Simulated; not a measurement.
# doublet [C6H4F2]+: levels of theory compared

Wanted: a comparison of 6 runs (UHF/STO-3G, U-r2SCAN/6-31G*, UBHLYP/6-31G*, UPBE0/6-31G*, UB3LYP/6-31G*, UCCSD(T)/6-31G*) of doublet [C6H4F2]+. 

The results are computed with an electronic-structure code.

44 further runs of the same task are left out: 44 set aside as unsound or not needed. Runs told in other sessions of the task aren't counted.

## Step 1: Starting point

[C6H4F2]+: 12 atoms, total charge +1, spin state doublet. SMILES of the parent species: `Fc1ccccc1F`. Geometry: relaxed at PBE0-D4/def2-TZVP. That shape belongs to the parent species and isn't relaxed for this state.

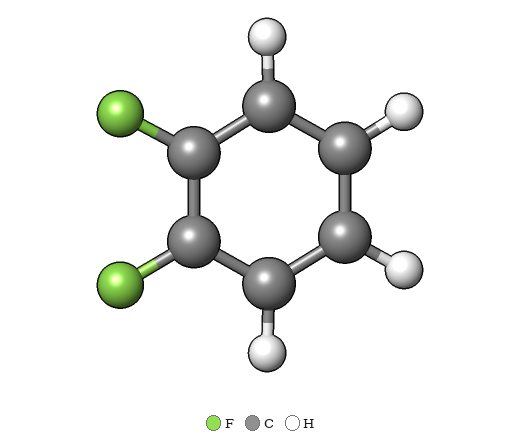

The structure, seen from a chosen angle (fluorine green, carbon grey, hydrogen white).

## Step 2: A single-point energy at UHF/STO-3G (run 1)

File molecule.yaml:

```yaml
crystal:
  periodic: [false, false, false]
  atoms:
    - {symbol: F, position_ang: [0.529800, -1.275780, 2.289700]}
    - {symbol: C, position_ang: [0.281210, -0.624590, 1.154620]}
    - {symbol: C, position_ang: [0.959140, 0.538320, 0.853380]}
    - {symbol: C, position_ang: [0.682690, 1.198640, -0.335280]}
    - {symbol: C, position_ang: [-0.266080, 0.692850, -1.210110]}
    - {symbol: C, position_ang: [-0.945740, -0.477280, -0.903200]}
    - {symbol: C, position_ang: [-0.667800, -1.130620, 0.279420]}
    - {symbol: F, position_ang: [-1.307580, -2.255390, 0.595380]}
    - {symbol: H, position_ang: [1.695040, 0.909930, 1.555870]}
    - {symbol: H, position_ang: [1.213360, 2.111870, -0.574460]}
    - {symbol: H, position_ang: [-0.482110, 1.207920, -2.137930]}
    - {symbol: H, position_ang: [-1.691930, -0.895860, -1.567390]}
basis:
  gaussian:
    orbitals: STO-3G
total_charge: 1
magnetization:
  spin_polarized: true
  initial_magnetization: 1
hamiltonian:
  xc: hf
accuracy: high
output:
  orbitals: {seedname: orbitals}
```

Command:

```bash
$ dft run molecule.yaml --threads 1 --pin off --max-ram 3480MiB --events-out events.jsonl --progress --plain --runs-dir runs
```

What it wrote:

```text
Warning: RAYON_NUM_THREADS=1 ignored (pool sized by the plan → 1); use --threads N
Functional definition: HF
  name "HF"
  exchange = exact_x
  correlation = 0
989 factors; integrals over basis functions are off by at most 4.2e-8 eV
mean field evaluation 1: about -11493.4066 eV, gradient 2.6e1 eV
mean field evaluation 2: about -11493.7364 eV, gradient 2.6e1 eV
mean field evaluation 4: about -11498.5203 eV, gradient 2.7e0 eV
mean field evaluation 8: about -11498.7125 eV, gradient 1.6e-1 eV
mean field evaluation 16: about -11498.7093 eV, gradient 3.9e-8 eV
mean field evaluation 32: about -11498.6674 eV, gradient 5.1e-2 eV
mean field evaluation 64: about -11498.6648 eV, gradient 7.8e-2 eV
mean field evaluation 96: about -11498.6760 eV, gradient 1.0e-1 eV
mean field -11498.70931680 eV, -422.5697732874 hartree, gradient 3.9e-8 eV, S^2 0.895609; 1 other end points of the search recorded, 0 dependent functions left out
reference -11498.70931680 eV, -422.5697732874 hartree; 29, 28 occupied and 15, 16 virtual orbitals, 989 factors
Total energy: -11498.70931680 eV, -422.5697732874 hartree
```

It took 1.8 s on 1 thread of Intel Xeon 6975P-C (Granite Rapids), shared host; peak memory 0.15 GiB.

## Step 3: A single-point energy at U-r2SCAN/6-31G(d) (spherical functions) (run 2)

File run.yaml:

```yaml
basis:
  gaussian:
    orbitals: 6-31G_st_-spherical.json
crystal:
  periodic: [false, false, false]
  atoms:
    - {symbol: F, position_ang: [0.529800, -1.275780, 2.289700]}
    - {symbol: C, position_ang: [0.281210, -0.624590, 1.154620]}
    - {symbol: C, position_ang: [0.959140, 0.538320, 0.853380]}
    - {symbol: C, position_ang: [0.682690, 1.198640, -0.335280]}
    - {symbol: C, position_ang: [-0.266080, 0.692850, -1.210110]}
    - {symbol: C, position_ang: [-0.945740, -0.477280, -0.903200]}
    - {symbol: C, position_ang: [-0.667800, -1.130620, 0.279420]}
    - {symbol: F, position_ang: [-1.307580, -2.255390, 0.595380]}
    - {symbol: H, position_ang: [1.695040, 0.909930, 1.555870]}
    - {symbol: H, position_ang: [1.213360, 2.111870, -0.574460]}
    - {symbol: H, position_ang: [-0.482110, 1.207920, -2.137930]}
    - {symbol: H, position_ang: [-1.691930, -0.895860, -1.567390]}
total_charge: 1
magnetization:
  spin_polarized: true
  initial_magnetization: 1
hamiltonian:
  xc: {name: r2SCAN}
accuracy: high
output:
  orbitals: {seedname: orbitals}
```

The basis set 6-31G* is read from a file made from the Basis Set Exchange's data (not shown).

Command:

```bash
$ dft run run.yaml --threads 1 --pin off --max-ram 3480MiB --events-out events.jsonl --progress --plain --runs-dir runs
```

What it wrote:

```text
Warning: RAYON_NUM_THREADS=1 ignored (pool sized by the plan → 1); use --threads N
Functional definition: r2SCAN
  name "r2SCAN"
  parameter k0 = 0.174
  parameter k1 = 0.065
  parameter a1 = 4.9479
  exchange = r2scan_x(k0 = k0, k1 = k1, a1 = a1)
  correlation = r2scan_c
2910 factors; integrals over basis functions are off by at most 7.6e-9 eV
mean field evaluation 1: about -11697.8072 eV, gradient 4.0e1 eV
mean field evaluation 2: about -11694.3494 eV, gradient 4.6e1 eV
mean field evaluation 4: about -11705.0615 eV, gradient 5.1e0 eV
mean field evaluation 8: about -11705.1991 eV, gradient 5.2e-1 eV
mean field evaluation 16: about -11705.2012 eV, gradient 8.6e-4 eV
mean field evaluation 32: about -11705.2012 eV, gradient 1.3e-7 eV
mean field -11705.20120316 eV, -430.1582101459 hartree, gradient 5.2e-8 eV, S^2 0.768607; 3 other end points of the search recorded, 0 dependent functions left out
reference -11705.20120413 eV, -430.1582101814 hartree; 29, 28 occupied and 91, 92 virtual orbitals, 2910 factors
Total energy: -11705.20120413 eV, -430.1582101814 hartree
```

It took 29 s on 1 thread of Intel Xeon 6975P-C (Granite Rapids), shared host; peak memory 0.71 GiB.

Runs 3 to 5 aren't shown in full; the table further down has their settings and results.

## Step 4: The energy at UCCSD(T)/6-31G(d) (spherical functions) (run 6)

Edit molecule.yaml of step 2 so:

```diff
@@ -17,3 +17,3 @@
   gaussian:
-    orbitals: STO-3G
+    orbitals: 6-31G_st_-spherical.json
 total_charge: 1
@@ -22,6 +22,7 @@
   initial_magnetization: 1
-hamiltonian:
-  xc: hf
+correlation:
+  method: ccsd_t
+  frozen_orbitals: {C: 1, F: 1, H: 0}
 accuracy: high
-output:
-  orbitals: {seedname: orbitals}
+scf:
+  omitted_lower_state_checks: [cluster_reference, increment]
```

The basis set 6-31G* is read from a file made from the Basis Set Exchange's data (not shown).

Command:

```bash
$ dft run molecule.yaml --threads 1 --pin off --max-ram 3480MiB --events-out events.jsonl --progress --plain --runs-dir runs
```

What it wrote:

```text
Warning: RAYON_NUM_THREADS=1 ignored (pool sized by the plan → 1); use --threads N
[... 13 lines left out ...]
8 core orbitals not correlated: weight in the atoms' cores, before any rotation towards them, 1.000 or more for the frozen orbitals, at most 0.000 for the correlated occupied ones
[... 29 lines left out ...]
Total energy: -11679.62153433 eV, -429.2181746548 hartree
Checks for a lower state left out: cluster_reference, increment
```

Wall time 5.2 min (1 thread of Intel Xeon 6975P-C (Granite Rapids), shared host); peak memory 2.9 GiB.

## Step 5: Overview of the runs

```csv
run,level,Cartesian functions,frozen core orbitals,energy (Eh),HOMO energy (eV),LUMO energy (eV),⟨S²⟩,wall time
1,UHF/STO-3G,no,–,-422.569773,-14.29,-5.44,0.896,1.8 s
2,U-r2SCAN/6-31G* (spherical functions),no,–,-430.158210,-12.64,-11.80,0.769,29 s
3,UBHLYP/6-31G* (spherical functions),no,–,-430.160542,-14.44,-10.15,0.783,25 s
4,UPBE0/6-31G* (spherical functions),no,–,-429.912522,-13.49,-11.16,0.767,22 s
5,UB3LYP/6-31G* (Cartesian functions),yes,–,-430.377182,-13.20,-11.31,0.763,20 s
6,UCCSD(T)/6-31G* (spherical functions),no,8,-429.218175,–,–,0.865,5.2 min
```

## Step 6: Outcome

| quantity | value |
| --- | --- |
| run 6: total energy | -429.21817 Eh |
| run 6: correlation energy (8 core orbitals frozen) | -1122.8 mEh |
| run 6: (T) correction | -41.49 mEh |
| run 6: ⟨S²⟩ of the reference determinant | 0.865 |
| run 6: T1 diagnostic | 0.023 |

In words: Totals of different functionals can't be ranked against each other. In run 1 the basis is minimal, so the values are rough. Spin contamination of the reference: run 1 ⟨S²⟩ = 0.90, run 6 ⟨S²⟩ = 0.86. All runs together took 6.9 min, the longest 5.2 min.
